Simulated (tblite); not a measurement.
**Geometry relaxation of CH$_{11}$PS$_{2}$Si$_{3}$ (part 1 of 4)**

CH$_{11}$PS$_{2}$Si$_{3}$, computed with GFN2-xTB geometry optimisation, gas phase (tblite 0.8.0).

It belongs to a series of runs on one base structure; here: H on Si replaced by SSiH3.

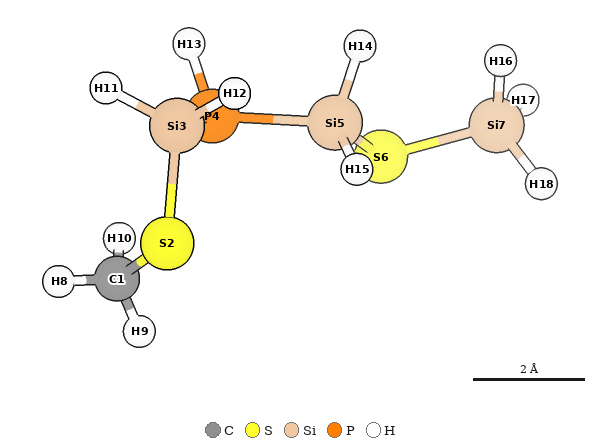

The starting structure (ball-and-stick view, seen at a tilt; atoms are numbered from 1 in the order of the input). Bond lengths as drawn: C–H 1.10 to 1.11 Å, C–S 1.83 Å, H–P 1.45 Å, H–Si 1.45 to 1.49 Å, P–Si 2.20 to 2.22 Å and S–Si 2.12 to 2.16 Å.

### Input
```
{"job": {"kind": "relax", "xc": "GFN2-xTB", "basis": "xTB"}, "charge": 0, "multiplicity": 1}
C     -3.652300    -0.195000     0.773800
S     -3.005600     1.188000    -0.234800
Si    -1.855200     0.213800    -1.787800
P     -0.650100    -1.315900    -0.758800
Si     1.204600    -0.279300    -0.116200
S      2.179200    -1.243900     1.502900
Si     4.207600    -0.488800     1.531400
H     -4.672200    -0.377600     0.398700
H     -3.602700     0.000500     1.854300
H     -3.079100    -1.126300     0.582100
H     -2.746400    -0.375400    -2.804400
H     -0.950800     1.176700    -2.427500
H     -0.336100    -2.338100    -1.735300
H      2.086400    -0.290100    -1.321500
H      0.875200     1.135700     0.138000
H      4.515400    -0.129500     0.146200
H      5.173600    -1.525400     1.905900
H      4.299700     0.712200     2.341500
```

The first line tells a small driver script what to run in tblite; the rest is the geometry in Å.

Run on 1 CPU thread, shared host.

Run as:
```bash
OMP_NUM_THREADS=1 python <driver script> task.json out
```

### Output
```
step      E/eV     max force
  0    -598.97197    1.639
  1    -599.09027    1.098
  2    -599.19255    0.880
  3    -599.24054    0.872
  4    -599.35018    0.512
  5    -599.36553    0.297
  6    -599.38638    0.254
  7    -599.39461    0.307
  8    -599.40954    0.289
  9    -599.41552    0.228
 10    -599.42210    0.216
 11    -599.42918    0.238
 12    -599.43597    0.184
 13    -599.44074    0.163
 14    -599.44436    0.148
 15    -599.44744    0.161
 16    -599.45080    0.174
 17    -599.45388    0.141
 18    -599.45589    0.104
 19    -599.45709    0.088
 20    -599.45803    0.071
 21    -599.45895    0.083
 22    -599.45978    0.075
 23    -599.46045    0.071
 24    -599.46109    0.066
 25    -599.46196    0.096
 26    -599.46332    0.136
 27    -599.46513    0.146
 28    -599.46681    0.100
 29    -599.46782    0.066
 30    -599.46846    0.065
 31    -599.46927    0.077
 32    -599.47047    0.107
 33    -599.47189    0.109
 34    -599.47313    0.084
 35    -599.47411    0.078
 36    -599.47511    0.086
 37    -599.47641    0.108
 38    -599.47816    0.168
 39    -599.48030    0.192
 40    -599.48269    0.159
 41    -599.48503    0.121
 42    -599.48694    0.100
 43    -599.48849    0.126
 44    -599.49022    0.145
 45    -599.49277    0.143
 46    -599.49641    0.168
 47    -599.49492    0.320
 48    -599.50244    0.119
 49    -599.50435    0.095
 50    -599.50721    0.095
 51    -599.50837    0.091
 52    -599.51296    0.128
 53    -599.51544    0.114
 54    -599.51717    0.088
 55    -599.51809    0.106
 56    -599.51924    0.079
 57    -599.52081    0.084
 58    -599.52166    0.070
 59    -599.52254    0.073
 60    -599.52353    0.070
 61    -599.52458    0.077
 62    -599.52550    0.068
 63    -599.52621    0.050
 64    -599.52683    0.052
 65    -599.52737    0.049
 66    -599.52781    0.057
 67    -599.52825    0.049
 68    -599.52896    0.052
 69    -599.52989    0.072
 70    -599.53073    0.079
 71    -599.53140    0.056
 72    -599.53180    0.044
 73    -599.53216    0.039
 74    -599.53260    0.049
 75    -599.53308    0.052
 76    -599.53357    0.043
 77    -599.53407    0.047
 78    -599.53468    0.054
 79    -599.53543    0.059
 80    -599.53621    0.057
 81    -599.53675    0.049
 82    -599.53709    0.043
 83    -599.53749    0.057
 84    -599.53803    0.068
 85    -599.53858    0.063
 86    -599.53895    0.055
 87    -599.53927    0.041
 88    -599.53949    0.041
 89    -599.53976    0.049
 90    -599.54009    0.054
 91    -599.54048    0.049
 92    -599.54088    0.046
 93    -599.54126    0.043
 94    -599.54154    0.044
 95    -599.54178    0.040
 96    -599.54210    0.051
 97    -599.54270    0.069
 98    -599.54374    0.073
 99    -599.54503    0.083
100    -599.54602    0.051
101    -599.54655    0.082
102    -599.54713    0.050
103    -599.54753    0.045
104    -599.54828    0.043
105    -599.54865    0.038
106    -599.54895    0.043
107    -599.54927    0.036
108    -599.54961    0.052
109    -599.54993    0.042
110    -599.55027    0.042
111    -599.55056    0.035
112    -599.55074    0.029
113    -599.55093    0.036
114    -599.55116    0.040
115    -599.55147    0.045
116    -599.55186    0.052
117    -599.55233    0.049
118    -599.55283    0.043
119    -599.55328    0.042
120    -599.55364    0.044
121    -599.55389    0.038
122    -599.55414    0.039
123    -599.55442    0.039
124    -599.55498    0.057
125    -599.55541    0.061
126    -599.55613    0.072
127    -599.55678    0.074
128    -599.55751    0.065
129    -599.55816    0.057
130    -599.55865    0.058
131    -599.55901    0.047
132    -599.55938    0.061
133    -599.55986    0.098
134    -599.56054    0.098
135    -599.56137    0.051
136    -599.56170    0.039
137    -599.56194    0.041
138    -599.56215    0.036
139    -599.56237    0.038
140    -599.56261    0.045
141    -599.56289    0.040
142    -599.56320    0.032
143    -599.56352    0.043
144    -599.56382    0.045
145    -599.56415    0.042
146    -599.56461    0.045
147    -599.56500    0.033
148    -599.56535    0.040
149    -599.56561    0.032
150    -599.56580    0.030
151    -599.56595    0.029
152    -599.56610    0.030
153    -599.56621    0.028
154    -599.56634    0.026
155    -599.56650    0.026
156    -599.56666    0.033
157    -599.56679    0.036
158    -599.56688    0.028
159    -599.56697    0.023
160    -599.56707    0.029
161    -599.56720    0.027
162    -599.56736    0.024
163    -599.56756    0.031
164    -599.56776    0.034
165    -599.56795    0.029
166    -599.56815    0.031
167    -599.56837    0.036
168    -599.56861    0.033
169    -599.56884    0.033
170    -599.56906    0.027
171    -599.56931    0.043
172    -599.56967    0.047
173    -599.57010    0.051
174    -599.57053    0.050
175    -599.57091    0.060
176    -599.57133    0.048
177    -599.57185    0.051
178    -599.57242    0.061
179    -599.57286    0.077
180    -599.57347    0.079
181    -599.57406    0.060
182    -599.57452    0.036
183    -599.57473    0.044
184    -599.57488    0.031
185    -599.57498    0.043
186    -599.57512    0.032
187    -599.57526    0.028
188    -599.57541    0.032
189    -599.57553    0.022
190    -599.57564    0.019
191    -599.57570    0.016
192    -599.57575    0.014
193    -599.57578    0.013
194    -599.57583    0.016
195    -599.57588    0.016
196    -599.57593    0.018
197    -599.57599    0.015
198    -599.57606    0.019
199    -599.57617    0.028
200    -599.57628    0.028
201    -599.57638    0.025
202    -599.57646    0.020
203    -599.57654    0.021
204    -599.57660    0.022
205    -599.57668    0.023
206    -599.57676    0.027
207    -599.57684    0.019
208    -599.57691    0.024
209    -599.57693    0.037
210    -599.57701    0.018
211    -599.57706    0.013
212    -599.57713    0.015
213    -599.57717    0.018
214    -599.57721    0.016
215    -599.57726    0.017
216    -599.57732    0.017
217    -599.57740    0.021
218    -599.57747    0.021
219    -599.57755    0.022
220    -599.57762    0.019
221    -599.57773    0.017
222    -599.57780    0.018
223    -599.57790    0.018
224    -599.57797    0.020
225    -599.57802    0.018
226    -599.57807    0.020
227    -599.57814    0.026
228    -599.57822    0.026
229    -599.57831    0.023
230    -599.57838    0.020
231    -599.57847    0.024
232    -599.57856    0.031
233    -599.57863    0.025
234    -599.57869    0.018
235    -599.57873    0.018
236    -599.57878    0.015
237    -599.57882    0.014
238    -599.57885    0.013
239    -599.57888    0.011
240    -599.57891    0.014
241    -599.57892    0.011
242    -599.57893    0.007
```

### Trajectory as extended XYZ (Å, eV, eV/Å), 45 of the 243 frames kept, from step=0 to step=242
```
18
Properties=species:S:1:pos:R:3:forces:R:3 step=0 energy=-598.97197
C    -3.6523   -0.1950    0.7738   -0.0700  -0.9710  -0.3560
S    -3.0056    1.1880   -0.2348    0.3040  -0.0950   0.0480
Si   -1.8552    0.2138   -1.7878    0.0450   0.1100  -0.3810
P    -0.6501   -1.3159   -0.7588   -0.3530  -1.5760   0.2810
Si    1.2046   -0.2793   -0.1162    0.3290   0.4440  -1.2580
S     2.1792   -1.2439    1.5029    0.1120  -0.1900   0.3090
Si    4.2076   -0.4888    1.5314    0.3740   0.0440  -0.5180
H    -4.6722   -0.3776    0.3987    0.2910   0.1730   0.5420
H    -3.6027    0.0005    1.8543   -0.1620   0.2790  -0.6360
H    -3.0791   -1.1263    0.5821   -0.0640   0.6090   0.0280
H    -2.7464   -0.3754   -2.8044    0.1280   0.0350   0.2510
H    -0.9508    1.1767   -2.4275   -0.3080   0.1300   0.1410
H    -0.3361   -2.3381   -1.7353    0.0020   1.2530   0.6020
H     2.0864   -0.2901   -1.3215   -0.0450   0.0240   0.4470
H     0.8752    1.1357    0.1380    0.0340  -0.2940   0.1720
H     4.5154   -0.1295    0.1462   -0.0900   0.0120   0.0270
H     5.1736   -1.5254    1.9059   -0.3960   0.0330   0.1350
H     4.2997    0.7122    2.3415   -0.1280  -0.0210   0.1660
18
Properties=species:S:1:pos:R:3:forces:R:3 step=6 energy=-599.38638
C    -3.6467   -0.2242    0.7263    0.0010   0.0070   0.0530
S    -2.9452    1.1601   -0.2394   -0.0560   0.0390  -0.0230
Si   -1.8118    0.1617   -1.7660   -0.0380   0.0200  -0.0150
P    -0.7190   -1.4251   -0.6252    0.1650  -0.0690  -0.0790
Si    1.1849   -0.3064   -0.1972    0.1560   0.1220  -0.1560
S     2.1925   -1.2202    1.4682   -0.0190  -0.1070   0.0100
Si    4.2171   -0.4691    1.4814    0.0460   0.0300  -0.1270
H    -4.6876   -0.3781    0.4472    0.1510  -0.0290  -0.1470
H    -3.6142    0.0620    1.7734    0.0940   0.0240  -0.0120
H    -3.0442   -1.1199    0.5642   -0.1670   0.1020   0.0330
H    -2.7350   -0.3851   -2.7720    0.1300  -0.0720   0.1400
H    -1.0044    1.2116   -2.3968   -0.0820  -0.1000   0.1390
H    -0.2917   -2.1623   -1.7191    0.0570   0.1800   0.0600
H     2.1395   -0.2878   -1.3262   -0.2120  -0.0360   0.1360
H     0.8773    1.0827    0.1694    0.0000  -0.1390  -0.0160
H     4.5118   -0.1103    0.0994    0.0220   0.0310   0.0080
H     5.0966   -1.5382    1.9403   -0.1940   0.0040   0.0010
H     4.2715    0.6903    2.3603   -0.0530  -0.0060  -0.0050
18
Properties=species:S:1:pos:R:3:forces:R:3 step=11 energy=-599.42918
C    -3.6424   -0.2061    0.7238   -0.0060  -0.0430  -0.0050
S    -2.9530    1.1698   -0.2484   -0.0270   0.1160   0.0060
Si   -1.8094    0.1435   -1.7306    0.0670  -0.0290   0.0930
P    -0.6898   -1.4361   -0.6046   -0.0370   0.0040  -0.0470
Si    1.1980   -0.3084   -0.2065   -0.0180  -0.1020   0.2140
S     2.1967   -1.2422    1.4500    0.0020  -0.0210  -0.0760
Si    4.2082   -0.4558    1.4510   -0.0960  -0.0140   0.0120
H    -4.6646   -0.3827    0.4101   -0.1030   0.0880   0.0510
H    -3.5932    0.0848    1.7668   -0.1000   0.0040   0.0210
H    -3.0647   -1.1107    0.5678    0.1530  -0.0330   0.0000
H    -2.7027   -0.4260   -2.7333   -0.0180  -0.1530  -0.0040
H    -1.0277    1.2011   -2.3530    0.0730   0.0410   0.0080
H    -0.2487   -2.0903   -1.7295    0.0780  -0.0300  -0.0930
H     2.1179   -0.2986   -1.3322    0.0720  -0.0050  -0.1740
H     0.8730    1.0549    0.1761   -0.0120   0.1650   0.0430
H     4.5234   -0.0908    0.0769    0.0200   0.0240   0.0070
H     5.0232   -1.5483    1.9482   -0.0070  -0.0600  -0.0110
H     4.2470    0.6833    2.3559   -0.0390   0.0460  -0.0430
18
Properties=species:S:1:pos:R:3:forces:R:3 step=16 energy=-599.45080
C    -3.6433   -0.2018    0.7220   -0.0090   0.0860  -0.0020
S    -2.9656    1.1917   -0.2491    0.0400  -0.1450   0.0050
Si   -1.8014    0.1379   -1.7046   -0.0320   0.0320  -0.0330
P    -0.6721   -1.4504   -0.6139    0.0580  -0.0040   0.0090
Si    1.2057   -0.3066   -0.1898   -0.0800   0.0810  -0.1320
S     2.1984   -1.2745    1.4326   -0.0040  -0.0350   0.0000
Si    4.1908   -0.4548    1.4398    0.0290  -0.0220   0.0400
H    -4.6705   -0.3624    0.4071    0.0400  -0.0560   0.0210
H    -3.6134    0.0930    1.7659   -0.0290  -0.0100   0.0020
H    -3.0421   -1.0985    0.5714   -0.0640   0.1110   0.0050
H    -2.6784   -0.4897   -2.6982    0.0400  -0.0150   0.0700
H    -1.0191    1.2001   -2.3244    0.0250  -0.0070  -0.0100
H    -0.2052   -2.0594   -1.7576    0.0200   0.0100  -0.0370
H     2.1005   -0.3052   -1.3559   -0.0680   0.0280   0.0890
H     0.8753    1.0696    0.1876    0.0660  -0.0610   0.0010
H     4.5334   -0.0752    0.0743   -0.0140  -0.0110   0.0290
H     4.9793   -1.5654    1.9448    0.0260   0.0120  -0.0150
H     4.2191    0.6931    2.3365   -0.0440   0.0040  -0.0420
18
Properties=species:S:1:pos:R:3:forces:R:3 step=22 energy=-599.45978
C    -3.6513   -0.1860    0.7278   -0.0040  -0.0420   0.0100
S    -2.9591    1.1862   -0.2488    0.0030   0.0650   0.0010
Si   -1.7916    0.1349   -1.6983    0.0150  -0.0180  -0.0140
P    -0.6597   -1.4623   -0.6246    0.0050  -0.0270  -0.0290
Si    1.1948   -0.2995   -0.1948    0.0520   0.0200  -0.0060
S     2.1950   -1.2928    1.4121   -0.0170  -0.0190  -0.0120
Si    4.1816   -0.4627    1.4419    0.0120  -0.0030  -0.0110
H    -4.6714   -0.3701    0.4076   -0.0230   0.0190  -0.0100
H    -3.6319    0.1022    1.7732   -0.0170   0.0430  -0.0030
H    -3.0442   -1.0734    0.5777    0.0250  -0.0560   0.0430
H    -2.6622   -0.5280   -2.6691   -0.0050   0.0130  -0.0070
H    -1.0073    1.1978   -2.3172   -0.0180  -0.0320  -0.0090
H    -0.1789   -2.0409   -1.7815   -0.0080   0.0220   0.0120
H     2.0853   -0.2947   -1.3579   -0.0110   0.0380   0.0140
H     0.8943    1.0754    0.1992    0.0140  -0.0180   0.0110
H     4.5332   -0.0740    0.0821   -0.0070  -0.0230  -0.0060
H     4.9749   -1.5718    1.9417    0.0180   0.0290   0.0110
H     4.1896    0.7010    2.3172   -0.0330  -0.0130   0.0070
18
Properties=species:S:1:pos:R:3:forces:R:3 step=28 energy=-599.46681
C    -3.6564   -0.1812    0.7366    0.0080   0.0390   0.0040
S    -2.9475    1.1885   -0.2436    0.0150  -0.0990  -0.0080
Si   -1.7859    0.1205   -1.6879   -0.0040  -0.0140   0.0030
P    -0.6372   -1.4802   -0.6385   -0.0050   0.0710   0.0070
Si    1.2021   -0.2923   -0.1988   -0.0060  -0.0540   0.0480
S     2.1922   -1.3306    1.3853    0.0610  -0.0170  -0.0230
Si    4.1693   -0.4747    1.4380   -0.0340   0.0070  -0.0090
H    -4.6706   -0.3695    0.3952    0.0390   0.0110   0.0030
H    -3.6631    0.1478    1.7708   -0.0330  -0.0400  -0.0020
H    -3.0475   -1.0777    0.6307    0.0000   0.0870   0.0130
H    -2.6568   -0.5493   -2.6515   -0.0420   0.0060  -0.0200
H    -1.0057    1.1712   -2.3296   -0.0040   0.0010  -0.0040
H    -0.1533   -2.0105   -1.8148    0.0140  -0.0210  -0.0180
H     2.0791   -0.2420   -1.3663    0.0460   0.0030  -0.0380
H     0.9248    1.0751    0.2275   -0.0420   0.0190   0.0320
H     4.5265   -0.0971    0.0772    0.0040  -0.0030  -0.0120
H     4.9964   -1.5506    1.9534   -0.0110   0.0020   0.0220
H     4.1248    0.6941    2.3046   -0.0050   0.0000   0.0020
18
Properties=species:S:1:pos:R:3:forces:R:3 step=33 energy=-599.47189
C    -3.6598   -0.1696    0.7471    0.0000  -0.0120   0.0110
S    -2.9321    1.1741   -0.2442    0.0100   0.1070   0.0190
Si   -1.7852    0.1053   -1.6946   -0.0470   0.0200  -0.0390
P    -0.6220   -1.4761   -0.6516    0.0480  -0.0660   0.0060
Si    1.2156   -0.2920   -0.1941   -0.0110   0.0470  -0.0570
S     2.2085   -1.3703    1.3604   -0.0200  -0.0430  -0.0310
Si    4.1613   -0.4784    1.4329    0.0520   0.0100   0.0150
H    -4.6633   -0.3662    0.3847   -0.0110  -0.0330  -0.0210
H    -3.6976    0.1669    1.7772   -0.0040   0.0340   0.0150
H    -3.0412   -1.0587    0.6713    0.0250  -0.0330  -0.0010
H    -2.6715   -0.5574   -2.6493   -0.0230  -0.0080  -0.0160
H    -1.0084    1.1538   -2.3403   -0.0010   0.0320  -0.0200
H    -0.1360   -1.9987   -1.8331    0.0030  -0.0100   0.0370
H     2.0859   -0.2062   -1.3735   -0.0180  -0.0100   0.0700
H     0.9278    1.0705    0.2578   -0.0120  -0.0730   0.0160
H     4.5235   -0.1140    0.0702    0.0180   0.0200  -0.0040
H     5.0047   -1.5312    1.9700   -0.0140   0.0010   0.0160
H     4.0810    0.6897    2.2974    0.0030   0.0190  -0.0150
18
Properties=species:S:1:pos:R:3:forces:R:3 step=38 energy=-599.47816
C    -3.6604   -0.1541    0.7591    0.0220   0.0060  -0.0240
S    -2.9093    1.1833   -0.2342   -0.0030  -0.0550   0.0020
Si   -1.7962    0.0915   -1.7050    0.0290   0.0100   0.0460
P    -0.5990   -1.4858   -0.6642   -0.1440   0.0530  -0.0690
Si    1.2241   -0.2922   -0.1985   -0.0100  -0.0610   0.0510
S     2.2309   -1.4295    1.3062    0.0470   0.0180  -0.0170
Si    4.1593   -0.4808    1.4267   -0.0380  -0.0170  -0.0120
H    -4.6481   -0.3753    0.3642    0.0410   0.0020  -0.0080
H    -3.7416    0.2051    1.7808    0.0120   0.0090  -0.0530
H    -3.0271   -1.0375    0.7225    0.0080   0.0270   0.0110
H    -2.6993   -0.5726   -2.6499    0.0320   0.0310   0.0580
H    -1.0188    1.1419   -2.3591   -0.0590  -0.0440   0.0090
H    -0.1052   -1.9869   -1.8483    0.0120  -0.0480  -0.0190
H     2.0969   -0.1642   -1.3643    0.0260   0.0130  -0.0300
H     0.9221    1.0406    0.3093   -0.0240   0.0270   0.0390
H     4.5300   -0.1244    0.0617    0.0390   0.0200   0.0530
H     5.0066   -1.5097    2.0010    0.0040   0.0020   0.0030
H     4.0263    0.6922    2.2803    0.0080   0.0060  -0.0390
```

Cost: the GFN2-xTB geometry optimisation behind this (18 atoms in its input) took 4.5 s on one thread of Intel Xeon Platinum 8375C, with a peak memory of 0.18 GiB. The machine was shared with other jobs, which can slow a run.
